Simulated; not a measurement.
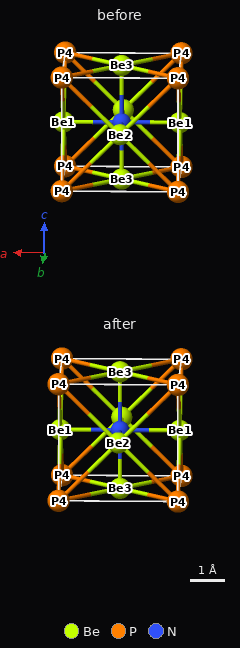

The structure of crystalline Be₃PN (a generated structure, set up in Pm-3m) (coarse preliminary run) before (top) and after (bottom) a relaxation, at one scale.

The picture is a ball-and-stick view of the cell of the calculation, seen from a free direction.

Level of theory: DFT PBE, scalar-relativistic, plane waves, PAW.

The input:
```yaml
crystal:
  lattice:
    - [3.4436543909, 0.0, 0.0]
    - [0.0, 3.4436543909, 0.0]
    - [0.0, 0.0, 3.4436543909]
  atoms:
    - { symbol: Be, position: [0.0, 0.5, 0.5] }
    - { symbol: Be, position: [0.5, 0.0, 0.5] }
    - { symbol: Be, position: [0.5, 0.5, 0.0] }
    - { symbol: P, position: [0.0, 0.0, 0.0] }
    - { symbol: "N", position: [0.5, 0.5, 0.5] }
basis:
  ecutwfc: 420
kpoints:
  mp_grid: { grid: [6, 6, 6] }
hamiltonian:
  xc: pbe
scf:
  occupations: { method: gaussian, width: 0.1 }
output:
  forces: true
  stress: true
  eigenvalues: true
relax:
  adjacent_minimum: "off"
  f_tol: 0.05
  max_steps: 80
  cell: { stress_tol: 0.5 }
```

Q: Describe what moved and what it gained.

A: Over 3 accepted moves (4 points after the start) the energy falls by 29.8 meV per atom. All forces vanish by symmetry, so only the cell relaxes. The pressure goes from 14.75 to 0.27 GPa. At 1 point the geometry stayed and the basis and grid were re-selected for the new cell (energy shift of 1.6 meV per atom at most each time). No atom moves by more than 0.005 Å relative to the cell. Cell: a = b = c 3.444 → 3.536 Å (+2.7 %). Volume +8.3 %. Some distances before and after: Be1–P4 2.435 → 2.500 Å, Be1–N5 1.722 → 1.768 Å. The space group stays Pm-3m (No. 221). The run took about 5 core-seconds on a shared host.
